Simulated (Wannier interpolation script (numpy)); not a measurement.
# Spin Hall effect in a honeycomb Ge sheet capped with Cl on both sides

Honeycomb Ge sheet capped with Cl on both sides, a = 4.237 Å in the plane, relaxed without spin–orbit coupling. Bands with spin–orbit coupling from PBE in the unnamed code were turned into Wannier functions on 4 × 4 × 1 k-points and interpolated to 144 × 144 × 1 for the sum, with Fermi occupations at 300 K. The spin points along the normal z, the current along x and the field along y; exchanging x and y turns the sign.

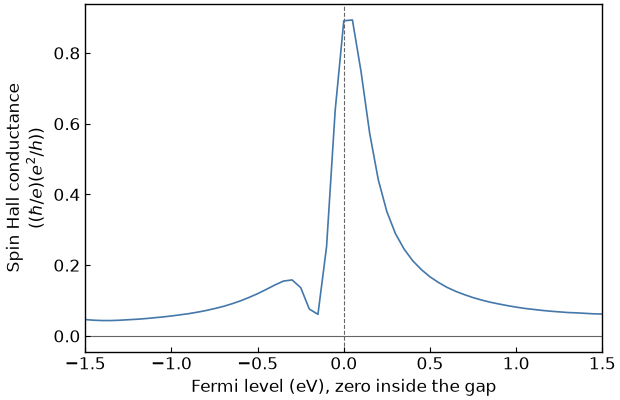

With the Fermi level in the gap the spin Hall conductance is 0.89 (ħ/e)(e²/h). The Z₂ index of the filled bands is 1, so at this level of theory the sheet is a quantum spin Hall insulator. If the spin along the normal were conserved, the plateau would lie at exactly 1 in size; spin–orbit mixing and small errors of the model move it. Functionals of this kind can err on the order of bands near so small a gap, so a hybrid functional may find an ordinary insulator. The horizontal axis shifts the Fermi level through fixed bands, a rough stand-in for doping or alloying. The sum holds the intrinsic contribution only, without scattering. Whether such a sheet can be made isn't tested here.

Values given without a source come from calculations.

Run time: 6.1 s on 4 threads of Arm Neoverse V2, shared host (Wannier interpolation script, sums over meshes up to 144×144×1, PBE, spin-orbit, GeCl, 4 atoms, k-mesh 4×4×1, cutoff 420 eV). The earlier runs whose files it reads are not counted.
